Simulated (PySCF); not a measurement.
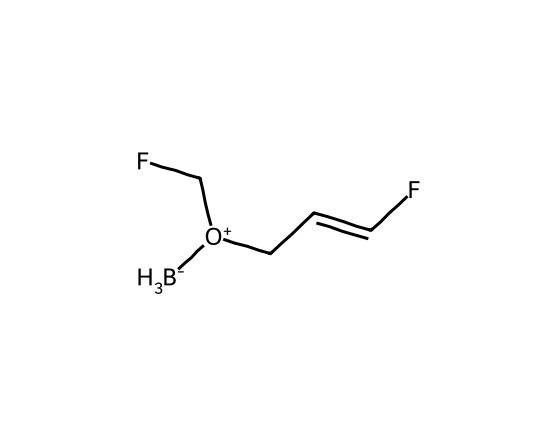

A structural formula.

Transcribe the drawing into SMILES.

Answer. [BH3-][O+](CF)C/C=C/F

What is the molecular formula?

Answer. C4H9BF2O.

An optimisation with GFN2-xTB gave a structure of which point group?

Answer. C1. Other conformers may differ.

More results for the same structure follow; atom numbers are the same in all pictures, views and colours differ. The geometry was computed by an optimisation with GFN2-xTB. No frequency run is at hand to confirm it as a minimum.

Shape

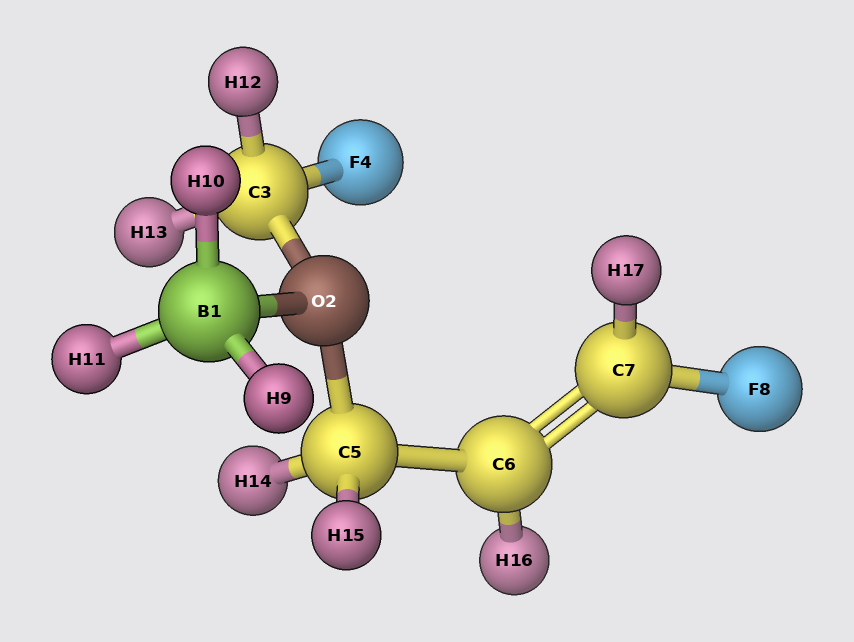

The atoms are numbered. No frequency run is at hand to confirm it as a minimum.

List the bonds and their lengths.

```
  bond  length (Å)   order
 B1–O2       1.695  single
 B1–H9       1.181  single
B1–H10       1.182  single
B1–H11       1.188  single
 O2–C3       1.387  single
 O2–C5       1.432  single
 C3–F4       1.364  single
C3–H12       1.094  single
C3–H13       1.102  single
 C5–C6       1.497  single
C5–H14       1.098  single
C5–H15       1.094  single
 C6–C7       1.320  double
C6–H16       1.080  single
 C7–F8       1.337  single
C7–H17       1.080  single
```

Electronic properties

No frequency run is at hand to confirm it as a minimum. Properties computed with B3LYP/pcJ-1, gas phase (PySCF 2.14.0).

Estimate the HOMO–LUMO gap.

Answer. 7.19 eV.

What is the dipole moment?

Answer. 2.34 D.

What is the HOMO energy (Kohn–Sham orbital)?

Answer. −7.51 eV.

Spin–spin coupling

No frequency run is at hand to confirm it as a minimum. Method: B3LYP/pcJ-1 indirect spin-spin coupling, non-relativistic, gas phase (PySCF 2.14.0). Isotopes: 11B, 13C, 19F, 1H, 17O.

Give the spin–spin coupling constants of these pairs, with the number of bonds between them: B1/H10, B1/H9, B1/O2, C3/F4, B1/C5, O2/F4, F4/H13, F4/H12, C6/F8, F8/H17, B1/H15, C5/F8, F8/H16.

```csv
pair,bonds apart,J (Hz)
"B1, H10",1,118.5
"B1, H9",1,123.2
"B1, O2",1,11.4
"C3, F4",1,−280.4
"B1, C5",2,0.7
"O2, F4",2,−21.9
"F4, H13",2,62.8
"F4, H12",2,48.4
"C6, F8",2,16.6
"F8, H17",2,85.4
"B1, H15",3,1.1
"C5, F8",3,6.9
"F8, H16",3,16.1
```

Density functionals are unreliable for couplings to fluorine, so those rows may be far off.

Quadrupole coupling

No frequency run is at hand to confirm it as a minimum. Electric field gradients from the ground-state density, B3LYP/pcJ-1 (PySCF 2.14.0), non-relativistic apart from any core potentials.

Give the largest field-gradient component, the quadrupole coupling constant and the asymmetry for 11B at B1 (Q = 40.59 mb), 17O at O2 (Q = −25.6 mb).

```csv
atom,V_zz (a.u.),e²qQ/h (MHz),η
B1,0.429,4.09,0.04
O2,−1.705,10.26,0.78
```

The geometry is semi-empirical. Around B such bond lengths and angles can be off by a tenth of an ångström or more and by several degrees, and values that hang on the shape move with them.

The B3LYP/pcJ-1 indirect spin-spin coupling run behind this (17 atoms in its input) took 2.3 min on one thread of Intel Xeon, with a peak memory of 1.3 GiB. The host was shared with other jobs, which can slow a run.
